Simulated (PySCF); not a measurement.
# ZnMe(vinyl) (C3H6Zn): electronic structure

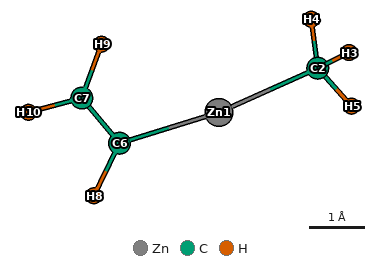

The molecule, with its atoms numbered as below. No frequency check shows the geometry to be a minimum.

Coordinates in Å:

```
Zn1      0.3493   -0.1834   -0.0085
C2       2.3114    0.3768    0.0137
H3       2.5191    1.0411    0.8481
H4       2.5895    0.9048   -0.8940
H5       2.9829   -0.4716    0.1073
C6      -1.6559   -0.4425    0.0109
C7      -2.4557    0.6130    0.0022
H8      -2.1471   -1.4109    0.0374
H9      -2.0867    1.6297   -0.0235
H10     -3.5371    0.5247    0.0198
```

## 1. Bonding charge

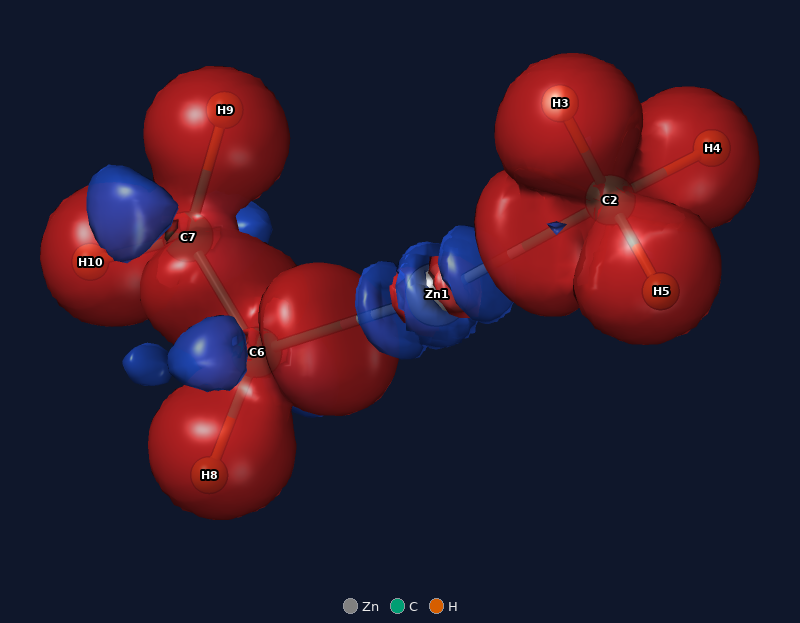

Deformation density (molecule less spherical, spin-averaged free atoms at the same positions), surfaces at ±0.07 e/Å³; red: gain, blue: loss.

Method: ωB97X/def2-TZVP; geometry: GFN2-xTB; program: PySCF.

**Describe the bonding that the map shows.**

C6–C7: +0.79 e/Å³ at the bond critical point (bond length 1.32 Å, Mayer order 2.0). C7–H9: +0.77 e/Å³ at the bond critical point (bond length 1.08 Å, Mayer order 1.0). C7–H10: +0.76 e/Å³ at the bond critical point (bond length 1.08 Å, Mayer order 1.0). C6–H8: +0.75 e/Å³ at the bond critical point (bond length 1.09 Å, Mayer order 0.9). C2–H5: +0.70 e/Å³ at the bond critical point (bond length 1.09 Å, Mayer order 1.0). C2–H4: +0.70 e/Å³ at the bond critical point (bond length 1.09 Å, Mayer order 1.0). C2–H3: +0.69 e/Å³ at the bond critical point (bond length 1.09 Å, Mayer order 1.0). Zn1–C6: +0.15 e/Å³ at the bond critical point (bond length 2.02 Å, Mayer order 0.9). Zn1–C2: +0.15 e/Å³ at the bond critical point (bond length 2.04 Å, Mayer order 0.9). In all, 2.3 electrons gather in the regions of gain relative to the promolecule. A small or negative value marks a very polar bond, one between electron-rich atoms, whose free-atom densities already overlap strongly, a long bond to a heavier atom, or a closed-shell contact such as a hydrogen bond.

**Where do the Hirshfeld charges lie?**

The highest Hirshfeld charge is on Zn1 (+0.48 e), the lowest on C2 (−0.29 e).

```json
{"atom": "Zn1", "charge (e)": "+0.48"}
{"atom": "C2", "charge (e)": "−0.29"}
{"atom": "H3", "charge (e)": "+0.02"}
{"atom": "H4", "charge (e)": "+0.02"}
{"atom": "H5", "charge (e)": "+0.02"}
{"atom": "C6", "charge (e)": "−0.22"}
{"atom": "C7", "charge (e)": "−0.13"}
{"atom": "H8", "charge (e)": "+0.02"}
{"atom": "H9", "charge (e)": "+0.03"}
{"atom": "H10", "charge (e)": "+0.04"}
```

## 2. Bond critical points

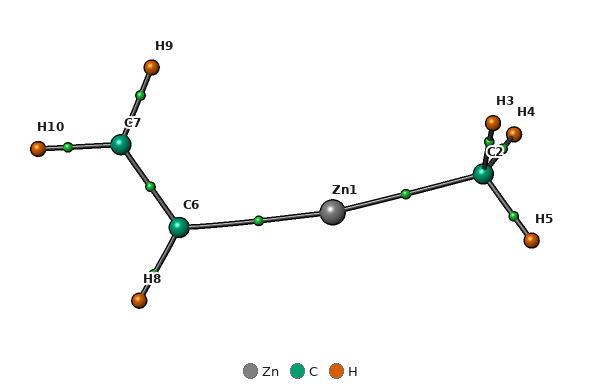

Molecular graph of the electron density (QTAIM): bond paths, bond critical points (green), ring points (magenta, if any); weak paths are dashed.

**How many critical points of each kind are there, and does the count close?**

10 nuclei, 9 bond, 0 ring and 0 cage critical points: 10 − 9 + 0 − 0 = 1, as the Poincaré–Hopf relation requires.

**Tabulate density, Laplacian, ellipticity and energy density at the bond critical points (atomic units).**

```
  bond  length (Å)  ρ (a.u.)  ∇²ρ (a.u.)     ε  H (a.u.)
 C6–C7       1.324     0.356       −1.09  0.29    −0.423
 C7–H9       1.082     0.286       −1.02  0.01    −0.296
C7–H10       1.085     0.284       −1.00  0.01    −0.291
 C6–H8       1.086     0.281       −0.98  0.02    −0.288
 C2–H5       1.086     0.275       −0.92  0.02    −0.278
 C2–H4       1.086     0.275       −0.92  0.02    −0.278
 C2–H3       1.087     0.274       −0.91  0.02    −0.277
Zn1–C6       2.022     0.101       +0.20  0.04    −0.035
Zn1–C2       2.041     0.097       +0.17  0.00    −0.032
```

**What kind of interaction is C7–H10?**

Shared-shell (covalent): ρ = 0.284, ∇²ρ = −1.00, H = −0.291 a.u.

## 3. Local ionisation energy

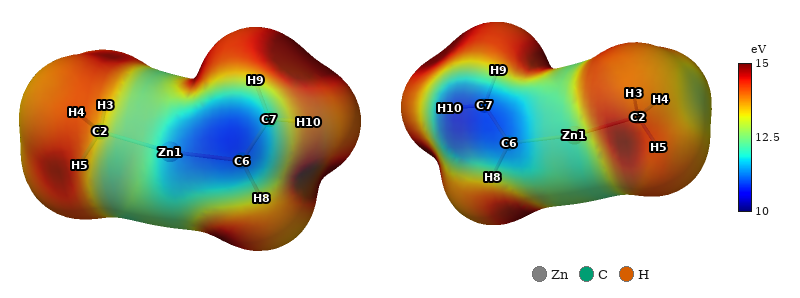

Average local ionisation energy on the surface of electron density 0.001 a.u. (back view left, front view right).

**Where are the most loosely bound electrons on this surface?**

The lowest value is 10.7 eV, off the C6–C7 bond (2.2 Å from its atoms), and at like points elsewhere. Further minima include 12.6 eV, near H4 (1.83 Å), H5 (1.93 Å), H3 (1.95 Å) and C2 (2.02 Å); 13.6 eV, 1.4 Å from H8; 14.2 eV, 1.4 Å from H9. For comparison, the highest occupied orbital lies at −9.5 eV.

## 4. Localised orbitals

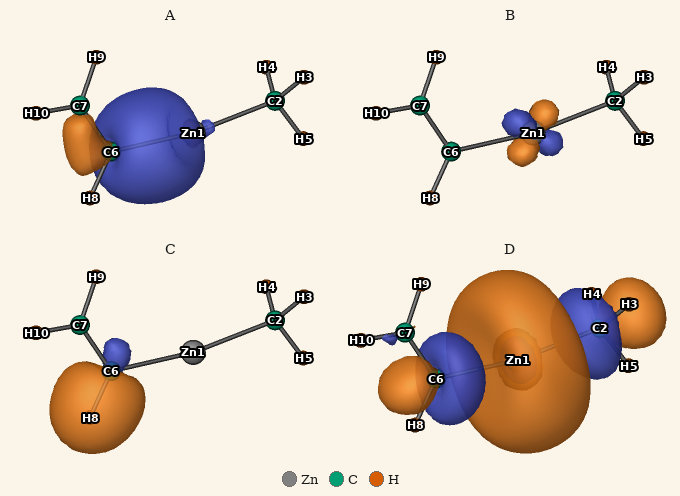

Intrinsic bond orbitals (IBO), occupied and valence-virtual; each surface holds about 80 % of the orbital's density. Energies are diagonal elements of the Fock matrix.

Method: B3LYP/def2-TZVP; geometry: GFN2-xTB; program: PySCF.

**Name the orbitals, with their atomic make-up and energies.**

By panel:
- A: σ bond C6–Zn1 (C6 76 %, Zn1 21 %; −10.3 eV)
- B: d orbital on Zn1 (Zn1 100 %; −14.0 eV)
- C: σ bond C6–H8 (C6 57 %, H8 42 %; −13.0 eV)
- D: antibonding multicentre orbital mainly over Zn1, C2 and C6 (Zn1 55 %, C2 23 %, C6 21 %; 1.6 eV)

**Which has the smallest and which the largest spatial spread?**

Smallest: B (0.56 Å); largest: D (1.88 Å).

The PySCF runs shown took 14 s and 14 s on 1 thread of Intel(R) Xeon(R) Platinum 8488C (Sapphire Rapids) (shared host).
